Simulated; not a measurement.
# AlH4NO2: molecular dynamics

Purpose: to follow the molecule's vibrations and see whether its bonds hold. The start is relaxed first. Runs: 250 steps of 0.5 fs under a Langevin thermostat at 2000 K; 40 steps of 3 fs under a Nosé-Hoover thermostat at 300 K.

Program: an electronic-structure code. Level of theory: RKS PBE0-D4/STO-3G. These are calculated values, not measurements.

### Step 1. The system as given

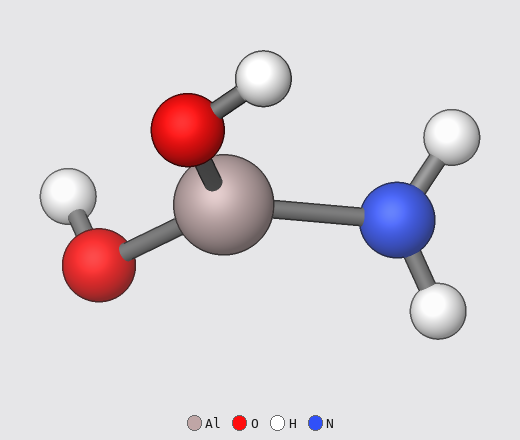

The starting structure, seen from a free direction (aluminium light grey, oxygen red, hydrogen white, nitrogen blue).

Coordinates:

```xyz
8

Al    0.0000    0.0000    0.0000
O     0.0000    0.0000    1.7800
H    -0.9095   -0.2814    2.1171
O     1.5415    0.0000   -0.8900
H     1.8414   -0.9519   -1.0449
N    -1.6627    0.0000   -0.9600
H    -2.3316   -0.8164   -0.8614
H    -1.9118    0.8164   -1.5886
```

### Step 2. Preparing the start

input.yaml reads:

```yaml
crystal:
  periodic: [false, false, false]
  atoms:
    - { symbol: Al, position_ang: [0.0, 0.0, 0.0] }
    - { symbol: O, position_ang: [0.0, 0.0, 1.78] }
    - { symbol: H, position_ang: [-0.9095, -0.2814, 2.1171] }
    - { symbol: O, position_ang: [1.5415, 0.0, -0.89] }
    - { symbol: H, position_ang: [1.8414, -0.9519, -1.0449] }
    - { symbol: "N", position_ang: [-1.6627, 0.0, -0.96] }
    - { symbol: H, position_ang: [-2.3316, -0.8164, -0.8614] }
    - { symbol: H, position_ang: [-1.9118, 0.8164, -1.5886] }
basis:
  gaussian: { orbitals: STO-3G }
hamiltonian:
  xc: pbe0
  dispersion: d4
relax:
  f_tol: 0.02
  max_steps: 40
```

The run is started by

```console
$ dft run input.yaml --threads 1 --pin off --max-ram 2048MiB --backend cpu --events-out ev --progress --plain --runs-dir out
```

Output, cut to the lines that bear on the results:

```text
Warning: RAYON_NUM_THREADS=1 ignored (pool sized by the plan → 1); use --threads N
[...]
Functional definition: PBE0
[...]
383 factors; integrals over basis functions are off by at most 2.0e-5 eV
[...]
mean field -12081.88903240 eV, -444.0012325423 hartree, gradient 3.3e-5 eV, S^2 0.000000; 0 other end points of the search recorded, 0 dependent functions left out
[...]
reference -12081.88904958 eV, -444.0012331736 hartree; 20, 20 occupied and 8, 8 virtual orbitals, 383 factors
relax step   1: F+E_penalty+E_count = -12081.98567792 eV  Δ(F+E_penalty+E_count) = +0.000e0 eV  max|allowed force component| = 3.189e0 eV/Å  Δτ_max = 0.0000 Å  (22 SCF iters, accepted)
[...]
relax step   3: F+E_penalty+E_count = -12082.94700852 eV  Δ(F+E_penalty+E_count) = -1.975e-1 eV  max|allowed force component| = 1.229e0 eV/Å  Δτ_max = 0.1949 Å  (29 SCF iters, accepted)
[...]
relax step   5: F+E_penalty+E_count = -12083.11234049 eV  Δ(F+E_penalty+E_count) = -5.336e-2 eV  max|allowed force component| = 2.224e-1 eV/Å  Δτ_max = 0.2000 Å  (24 SCF iters, accepted)
[...]
relax step   7: F+E_penalty+E_count = -12083.22197316 eV  Δ(F+E_penalty+E_count) = -6.607e-2 eV  max|allowed force component| = 4.262e-1 eV/Å  Δτ_max = 0.2000 Å  (31 SCF iters, accepted)
[...]
relax step   9: F+E_penalty+E_count = -12083.31423742 eV  Δ(F+E_penalty+E_count) = -1.854e-2 eV  max|allowed force component| = 3.585e-1 eV/Å  Δτ_max = 0.1997 Å  (30 SCF iters, accepted)
[...]
relax step  10: F+E_penalty+E_count = -12083.33476624 eV  Δ(F+E_penalty+E_count) = -2.053e-2 eV  max|allowed force component| = 3.396e-2 eV/Å  Δτ_max = 0.0762 Å  (24 SCF iters, accepted)
[...]
relax step  11: F+E_penalty+E_count = -12083.33491489 eV  Δ(F+E_penalty+E_count) = -1.487e-4 eV  max|allowed force component| = 1.448e-2 eV/Å  Δτ_max = 0.0088 Å  (26 SCF iters, accepted)
383 factors; integrals over basis functions are off by at most 2.8e-5 eV
[...]
mean field -12083.23520603 eV, -444.0507035106 hartree, gradient 1.3e-5 eV, S^2 0.000000; 1 other end points of the search recorded, 0 dependent functions left out
[...]
reference -12083.23522232 eV, -444.0507041092 hartree; 20, 20 occupied and 8, 8 virtual orbitals, 383 factors
Total energy: -12083.33493118 eV, -444.0543683423 hartree
Atom 0 at    -0.087150    -0.189320    -0.135532 Å, force    -0.005829     0.000146    -0.002956 eV/Å
Atom 1 at     0.095947    -0.435062     1.543391 Å, force    -0.001218    -0.001357     0.004265 eV/Å
Atom 2 at    -0.848212    -0.407980     1.916353 Å, force     0.002208     0.000958     0.000158 eV/Å
Atom 3 at     1.295510    -0.172578    -1.130330 Å, force     0.000519     0.000408    -0.001423 eV/Å
Atom 4 at     2.067504    -0.327834    -0.489210 Å, force     0.003015    -0.000081     0.000377 eV/Å
Atom 5 at    -1.631596     0.044979    -0.875178 Å, force    -0.000445    -0.002183     0.014481 eV/Å
Atom 6 at    -2.542836     0.059395    -0.394143 Å, force     0.004525    -0.000197    -0.003312 eV/Å
Atom 7 at    -1.781868     0.195100    -1.883151 Å, force    -0.002777     0.002304    -0.011588 eV/Å
Dipole moment:    -0.287283     0.009941     0.105160 e Å
```

It took 19 s on 1 thread of Arm Neoverse V1, shared host; peak memory 0.12 GiB.

The steps of the relaxation:

| step | energy from step 1 (eV) | largest force component (eV/Å) |
| --- | --- | --- |
| 1 | 0.0000 | 3.1894 |
| 2 | -0.7639 | 1.4224 |
| 3 | -0.9613 | 1.2287 |
| 4 | -1.0733 | 0.5904 |
| 5 | -1.1267 | 0.2224 |
| 6 | -1.1702 | 0.5552 |
| 7 | -1.2363 | 0.4262 |
| 8 | -1.3100 | 0.3458 |
| 9 | -1.3286 | 0.3585 |
| 10 | -1.3491 | 0.0340 |
| 11 | -1.3492 | 0.0145 |

Step 1 is the start.

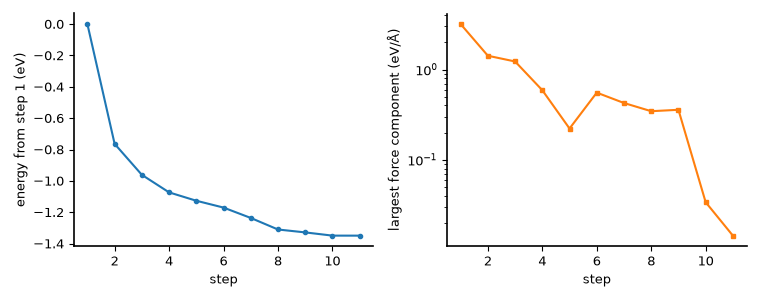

Energy and largest force along the relaxation.

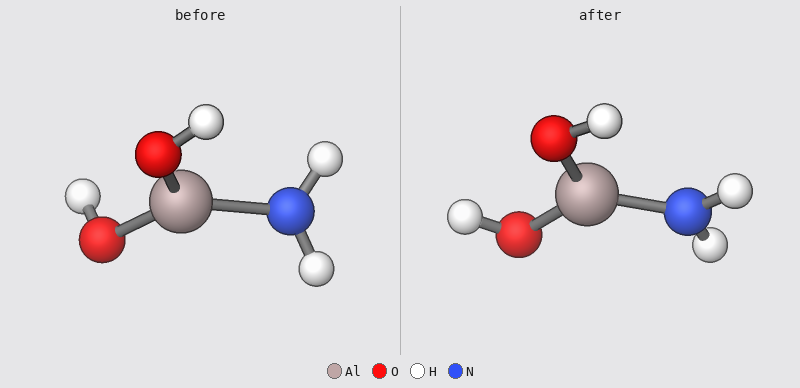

Before and after, at one scale.

After: Bond lengths: Al1–O2 1.707 Å, O2–H3 1.016 Å, Al1–O4 1.703 Å, O4–H5 1.015 Å, Al1–N6 1.728 Å, N6–H7 1.031 Å, N6–H8 1.030 Å. Angles: Al1–O2–H3 104.9°, O2–Al1–O4 119.3°, O2–Al1–N6 122.4°, O4–Al1–N6 118.3°, Al1–O4–H5 104.3°, Al1–N6–H7 126.3°, Al1–N6–H8 124.7°, H7–N6–H8 109.0°.

### Step 3. Run 1

250 steps of 0.5 fs under a Langevin thermostat at 2000 K, from the relaxed start.

input.yaml reads:

```yaml
crystal:
  periodic: [false, false, false]
  atoms:
    - { symbol: Al, position_ang: [-0.08715, -0.18932, -0.135532] }
    - { symbol: O, position_ang: [0.095947, -0.435062, 1.543391] }
    - { symbol: H, position_ang: [-0.848212, -0.40798, 1.916353] }
    - { symbol: O, position_ang: [1.29551, -0.172578, -1.13033] }
    - { symbol: H, position_ang: [2.067504, -0.327834, -0.48921] }
    - { symbol: "N", position_ang: [-1.631596, 0.044979, -0.875178] }
    - { symbol: H, position_ang: [-2.542836, 0.059395, -0.394143] }
    - { symbol: H, position_ang: [-1.781868, 0.1951, -1.883151] }
basis:
  gaussian: { orbitals: STO-3G }
hamiltonian:
  xc: pbe0
  dispersion: d4
md:
  timestep: 0.5
  n_steps: 250
  ensemble: nvt_langevin
  temperature: 2000.0
  initial_velocities: maxwell_boltzmann
  seed: 607217
  friction: 0.01
```

The run is started by

```console
$ dft run input.yaml --threads 1 --pin off --max-ram 2048MiB --backend cpu --events-out ev --progress --plain --runs-dir out
```

Output, cut to the lines that bear on the results:

```text
Warning: RAYON_NUM_THREADS=1 ignored (pool sized by the plan → 1); use --threads N
[...]
Functional definition: PBE0
[...]
391 factors; integrals over basis functions are off by at most 2.0e-5 eV
[...]
mean field -12083.23524192 eV, -444.0507048294 hartree, gradient 1.8e-5 eV, S^2 0.000000; 0 other end points of the search recorded, 0 dependent functions left out
[...]
reference -12083.23525838 eV, -444.0507054346 hartree; 20, 20 occupied and 8, 8 virtual orbitals, 391 factors
md step     0: t =     0.00 fs  T =  1750.0 K  F+E_penalty+E_count = -12083.33495077 eV  E_kin = 1.809640 eV  (21 SCF iters)
[...]
md step    18: t =     9.00 fs  T =  1594.8 K  F+E_penalty+E_count = -12082.51028565 eV  E_kin = 1.649138 eV  (25 SCF iters, 3 dispersion substeps)
[...]
md step    36: t =    18.00 fs  T =  1729.4 K  F+E_penalty+E_count = -12082.45012310 eV  E_kin = 1.788350 eV  (26 SCF iters, 3 dispersion substeps)
[...]
md step    54: t =    27.00 fs  T =  1230.8 K  F+E_penalty+E_count = -12081.99741706 eV  E_kin = 1.272793 eV  (26 SCF iters, 3 dispersion substeps)
[...]
md step    72: t =    36.00 fs  T =  1301.9 K  F+E_penalty+E_count = -12082.12396178 eV  E_kin = 1.346289 eV  (27 SCF iters, 3 dispersion substeps)
md step    73: t =    36.50 fs  T =  1396.0 K  F+E_penalty+E_count = -12082.16632966 eV  E_kin = 1.443546 eV  (27 SCF iters, 3 dispersion substeps)
```

### Step 4. The output, continued: dynamics from the start

The log, continued, cut to the lines that bear on the results:

```text
md step    74: t =    37.00 fs  T =  1333.0 K  F+E_penalty+E_count = -12082.05226807 eV  E_kin = 1.378478 eV  (26 SCF iters, 3 dispersion substeps)
[...]
md step    98: t =    49.00 fs  T =  1558.8 K  F+E_penalty+E_count = -12081.85858506 eV  E_kin = 1.611907 eV  (27 SCF iters, 3 dispersion substeps)
[...]
md step   122: t =    61.00 fs  T =  2535.4 K  F+E_penalty+E_count = -12082.30347211 eV  E_kin = 2.621778 eV  (25 SCF iters, 3 dispersion substeps)
[...]
md step   146: t =    73.00 fs  T =  1745.0 K  F+E_penalty+E_count = -12081.86462541 eV  E_kin = 1.804443 eV  (26 SCF iters, 3 dispersion substeps)
[...]
md step   170: t =    85.00 fs  T =  1752.4 K  F+E_penalty+E_count = -12081.92144892 eV  E_kin = 1.812092 eV  (28 SCF iters, 3 dispersion substeps)
md step   171: t =    85.50 fs  T =  1410.0 K  F+E_penalty+E_count = -12081.77169696 eV  E_kin = 1.458024 eV  (28 SCF iters, 3 dispersion substeps)
```

### Step 5. The log goes on: dynamics from the start

Output, continued, cut to the lines that bear on the results:

```text
md step   172: t =    86.00 fs  T =  1406.3 K  F+E_penalty+E_count = -12081.74275903 eV  E_kin = 1.454267 eV  (28 SCF iters, 3 dispersion substeps)
[...]
md step   191: t =    95.50 fs  T =  1761.8 K  F+E_penalty+E_count = -12082.06952758 eV  E_kin = 1.821792 eV  (27 SCF iters, 3 dispersion substeps)
[...]
md step   210: t =   105.00 fs  T =  1677.8 K  F+E_penalty+E_count = -12082.37445047 eV  E_kin = 1.734958 eV  (27 SCF iters, 3 dispersion substeps)
[...]
md step   229: t =   114.50 fs  T =  1467.6 K  F+E_penalty+E_count = -12082.31060199 eV  E_kin = 1.517656 eV  (26 SCF iters, 3 dispersion substeps)
[...]
md step   248: t =   124.00 fs  T =  1565.1 K  F+E_penalty+E_count = -12082.36555264 eV  E_kin = 1.618482 eV  (26 SCF iters, 3 dispersion substeps)
md step   249: t =   124.50 fs  T =  1470.9 K  F+E_penalty+E_count = -12082.26324942 eV  E_kin = 1.521079 eV  (26 SCF iters, 3 dispersion substeps)
[...]
md step   250: t =   125.00 fs  T =  1473.8 K  F+E_penalty+E_count = -12082.22879180 eV  E_kin = 1.524033 eV  (23 SCF iters, 3 dispersion substeps)
Total energy: -12082.22880841 eV, -444.0137190802 hartree
Atom 0 at    -0.453184     0.320129     0.107726 Å, force     1.536662    -2.467998     1.028075 eV/Å
Atom 1 at     0.788736    -0.842547     0.718331 Å, force     0.017819     4.612683    -4.934662 eV/Å
Atom 2 at     0.422073    -1.330585     1.420788 Å, force    -2.283757    -2.920493     4.343057 eV/Å
Atom 3 at     0.454180     0.925838    -1.229896 Å, force    -0.532942     0.118856     0.632692 eV/Å
Atom 4 at     1.291765     0.403637    -0.956855 Å, force     0.068297     0.273564    -0.472026 eV/Å
Atom 5 at    -2.057699     0.520347     0.852449 Å, force    -2.833723     0.501483     0.045250 eV/Å
Atom 6 at    -2.878346    -0.212046     1.045627 Å, force     2.827625     1.698889    -0.715543 eV/Å
Atom 7 at    -2.596211     1.459175     0.720346 Å, force     1.200018    -1.816985     0.073157 eV/Å
Dipole moment:    -0.397246    -0.034966     0.178764 e Å
```

Wall time 5.5 min (1 thread of Arm Neoverse V1, shared host); peak memory 0.085 GiB.

### Step 6. What the atoms did

One step in 10; energies are changes from step 0:

| time (fs) | T (K) | potential energy change (meV/atom) |
| --- | --- | --- |
| 0.0 | 1750 | 0.0 |
| 5.0 | 1517 | 66.9 |
| 10.0 | 1481 | 115.5 |
| 15.0 | 1796 | 123.8 |
| 20.0 | 1168 | 174.8 |
| 25.0 | 1174 | 202.7 |
| 30.0 | 788 | 230.3 |
| 35.0 | 1089 | 200.2 |
| 40.0 | 1304 | 164.2 |
| 45.0 | 1753 | 122.4 |
| 50.0 | 1757 | 180.1 |
| 55.0 | 1802 | 177.4 |
| 60.0 | 2290 | 149.8 |
| 65.0 | 2362 | 156.1 |
| 70.0 | 2050 | 147.0 |
| 75.0 | 1729 | 181.6 |
| 80.0 | 1824 | 126.3 |
| 85.0 | 1752 | 176.7 |
| 90.0 | 2161 | 129.1 |
| 95.0 | 1683 | 169.2 |
| 100.0 | 1945 | 91.6 |
| 105.0 | 1678 | 120.1 |
| 110.0 | 1840 | 120.1 |
| 115.0 | 1438 | 135.2 |
| 120.0 | 1410 | 150.8 |
| 125.0 | 1474 | 138.3 |

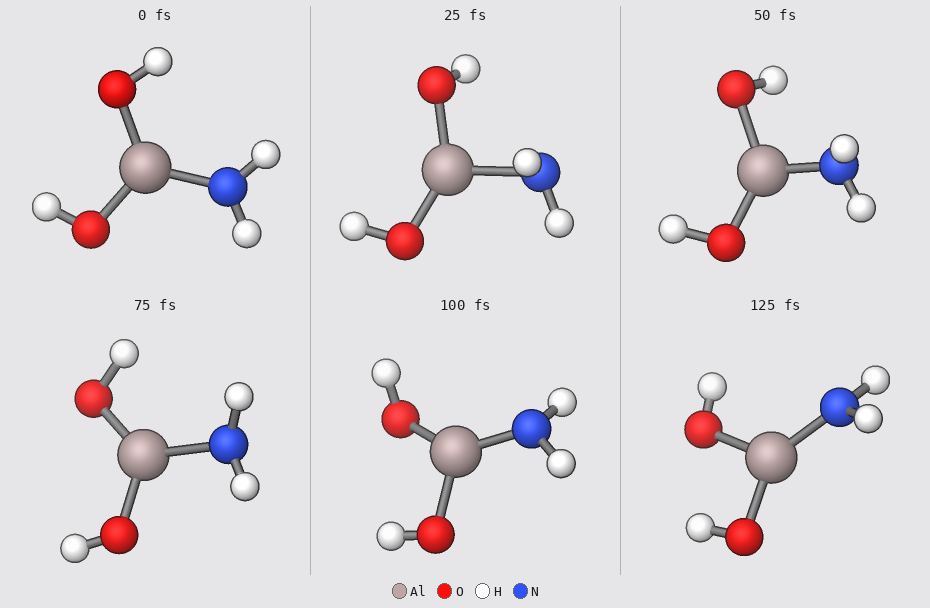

Six frames of the run, seen from a chosen angle. Sticks join atoms within a bonding distance in each frame.

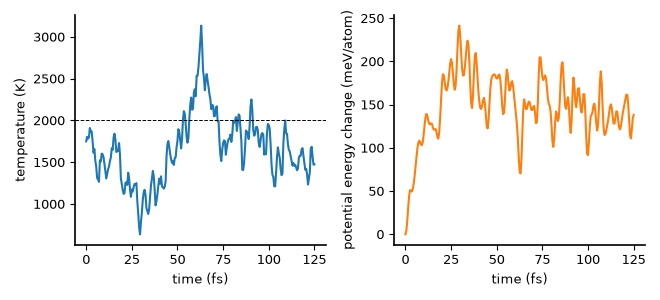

Time series of the run, each on its own scale. The dashed line is the set temperature.

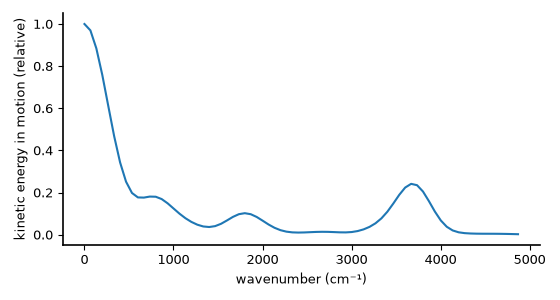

Power spectrum of the mass-weighted velocities; a run of 125 fs resolves no finer than about 530 cm⁻¹.

### Step 7. Snapshots as a file

Extended XYZ, with forces in eV/Å:

```xyz
8
time_fs=15.5 T=1842 dE=0.9685
Al   -0.024   -0.233   -0.134   -0.449    0.206    0.236
O    -0.066   -0.544    1.512    2.119    0.015    0.835
H    -0.902   -1.060    1.614   -1.265   -0.485    0.292
O     1.258    0.023   -1.221    3.356   -1.822    2.056
H     2.114   -0.441   -0.652   -2.905    1.716   -2.077
N    -1.728    0.079   -0.600   -0.057    3.260   -1.946
H    -1.905    1.075   -0.137    0.061   -1.937   -0.270
H    -1.520    0.509   -1.595   -0.860   -0.953    0.874
8
time_fs=31.0 T=1051 dE=1.5418
Al    0.043   -0.301   -0.121   -3.103    1.303    0.138
O    -0.115   -0.761    1.586   -0.452   -2.116   -1.346
H    -0.806   -1.596    1.520    1.578    2.278    0.045
O     1.213    0.168   -1.292   -1.212   -0.105    0.328
H     2.144   -0.057   -1.008    0.727   -0.354    0.478
N    -1.798    0.260   -0.461    1.359    2.096   -0.356
H    -1.780    1.280   -0.070    0.258   -1.329    1.246
H    -2.048    0.719   -1.406    0.844   -1.773   -0.533
8
time_fs=47.0 T=1493 dE=1.4325
Al   -0.110   -0.276   -0.110    1.877    0.340    1.558
O    -0.011   -0.931    1.523   -1.429   -2.434   -1.883
H    -0.772   -1.711    1.333    2.064    2.222    0.974
O     1.006    0.315   -1.268   -5.099    0.085   -1.390
H     1.867    0.215   -0.921    4.958   -0.776    1.873
N    -1.687    0.343   -0.248   -2.755    1.472   -1.986
H    -1.979    1.224    0.189    0.207    0.098    2.226
H    -1.927    0.730   -1.180    0.177   -1.007   -1.371
8
time_fs=62.5 T=2950 dE=0.5977
Al   -0.182   -0.221   -0.029   -1.546    1.295   -0.377
O     0.248   -1.140    1.305    2.207    0.102   -0.390
H    -0.602   -1.474    1.648   -1.809   -0.705    0.903
O     0.743    0.460   -1.253    2.567   -0.478    0.032
H     1.734    0.207   -1.006   -1.392    0.341   -0.607
N    -1.837    0.484   -0.101   -0.698    2.166    1.196
H    -1.932    1.137    0.809   -0.038   -1.509   -2.374
H    -2.026    1.180   -0.928    0.710   -1.212    1.618
8
time_fs=78.0 T=1776 dE=1.2616
Al   -0.248   -0.100    0.099   -1.355    0.296    0.123
O     0.540   -1.303    1.159   -1.267    1.813   -1.285
H    -0.114   -1.122    1.918    0.006   -0.567    0.816
O     0.569    0.543   -1.263    4.461   -1.127   -0.706
H     1.685    0.210   -1.361   -5.065    1.060    0.970
N    -1.989    0.621    0.118    5.842   -3.154   -1.767
H    -2.542    0.744    0.921   -1.834    0.830    1.889
H    -2.160    1.211   -0.692   -0.789    0.849   -0.039
8
time_fs=94.0 T=1884 dE=1.2493
Al   -0.345    0.079    0.257    0.796   -0.329   -1.136
O     0.600   -1.157    0.979   -0.026   -0.026    4.760
H     0.537   -1.148    2.130   -0.134    0.221   -4.803
O     0.431    0.590   -1.232    0.628   -0.982    2.357
H     1.316    0.159   -0.868   -0.226    0.635   -1.363
N    -1.974    0.571    0.361    3.780   -1.398    1.771
H    -2.705    0.083    0.793   -2.621   -0.628    0.768
H    -2.115    1.248   -0.315   -2.197    2.507   -2.354
8
time_fs=109.5 T=1848 dE=0.9238
Al   -0.349    0.216    0.219   -2.155    1.261   -1.036
O     0.630   -0.986    0.786    1.015   -1.390    3.518
H     0.607   -1.030    1.844   -0.151   -0.079   -2.115
O     0.421    0.688   -1.196   -3.443    2.061   -0.699
H     1.321    0.367   -1.223    2.984   -1.266    0.279
N    -2.084    0.532    0.624   -0.922   -1.205   -0.343
H    -2.627   -0.424    0.609    0.823    2.329    0.096
H    -2.784    1.305    0.299    1.850   -1.712    0.300
8
time_fs=125.0 T=1474 dE=1.1062
Al   -0.453    0.320    0.108    1.537   -2.468    1.028
O     0.789   -0.843    0.718    0.018    4.613   -4.935
H     0.422   -1.331    1.421   -2.284   -2.921    4.343
O     0.454    0.926   -1.230   -0.533    0.119    0.633
H     1.292    0.404   -0.957    0.068    0.274   -0.472
N    -2.058    0.520    0.852   -2.834    0.501    0.045
H    -2.878   -0.212    1.046    2.828    1.699   -0.716
H    -2.596    1.459    0.720    1.200   -1.817    0.073
```

On run 1: Against a set 2000 K the second half averages 1795 K, going from 2950 to 1474 K over that half. No bond forms or breaks.

### Step 8. Run 2

40 steps of 3 fs under a Nosé-Hoover thermostat at 300 K, from the relaxed start.

Changes to input.yaml since step 3:

```diff
@@ -17,8 +17,7 @@
 md:
-  timestep: 0.5
-  n_steps: 250
-  ensemble: nvt_langevin
-  temperature: 2000.0
+  timestep: 3.0
+  n_steps: 40
+  ensemble: nvt_nose_hoover
+  temperature: 300.0
   initial_velocities: maxwell_boltzmann
-  seed: 607217
-  friction: 0.01
+  seed: 285111
```

The run is started by

```console
$ dft run input.yaml --threads 1 --pin off --max-ram 2048MiB --backend cpu --events-out ev --progress --plain --runs-dir out
```

Output, cut to the lines that bear on the results:

```text
Warning: RAYON_NUM_THREADS=1 ignored (pool sized by the plan → 1); use --threads N
[...]
Functional definition: PBE0
[...]
391 factors; integrals over basis functions are off by at most 2.0e-5 eV
[...]
mean field -12083.23524192 eV, -444.0507048294 hartree, gradient 1.8e-5 eV, S^2 0.000000; 0 other end points of the search recorded, 0 dependent functions left out
[...]
reference -12083.23525838 eV, -444.0507054346 hartree; 20, 20 occupied and 8, 8 virtual orbitals, 391 factors
md step     0: t =     0.00 fs  T =   300.0 K  F+E_penalty+E_count = -12083.33495077 eV  E_kin = 0.232668 eV  conserved = -12083.10228277 eV  (21 SCF iters)
[...]
md step    10: t =    30.00 fs  T = 30615.7 K  F+E_penalty+E_count = -12048.49090383 eV  E_kin = 23.744282 eV  conserved = -11132.48718431 eV  (108 SCF iters, 45 dispersion substeps)
[...]
md step    40: t =   120.00 fs  T =   105.8 K  F+E_penalty+E_count = -12054.50615328 eV  E_kin = 0.082089 eV  conserved = -11132.63926383 eV  (441 SCF iters, 35 dispersion substeps)
Total energy: -12054.50618359 eV, -442.9949314092 hartree
Atom 0 at     0.289606    -0.166944     0.133658 Å, force    -1.718109     0.278005    -1.395690 eV/Å
Atom 1 at     1.229112    -0.367039     1.359449 Å, force     1.228002    -0.237223     1.497055 eV/Å
Atom 2 at   -13.809850    -2.328477     5.279586 Å, force     0.033152     0.013491    -0.019970 eV/Å
Atom 3 at    -0.033932    -0.085613    -1.679258 Å, force    -2.683213     0.305239     1.045135 eV/Å
Atom 4 at    14.660578    -2.081687    14.139702 Å, force    -0.000816     0.000110    -0.001081 eV/Å
Atom 5 at    -1.254976     0.046385    -0.979300 Å, force     3.172488    -0.346048    -1.146372 eV/Å
Atom 6 at    -8.490819    -0.156449     2.068455 Å, force    -0.032307    -0.013466     0.019779 eV/Å
Atom 7 at    -7.668225     1.006852   -16.464419 Å, force     0.000803    -0.000108     0.001144 eV/Å
Dipole moment:     0.008205     0.080421    -0.270156 e Å
```

Wall time 69 s (1 thread of Arm Neoverse V1, shared host); peak memory 0.09 GiB.

[end of part 1 of 2]
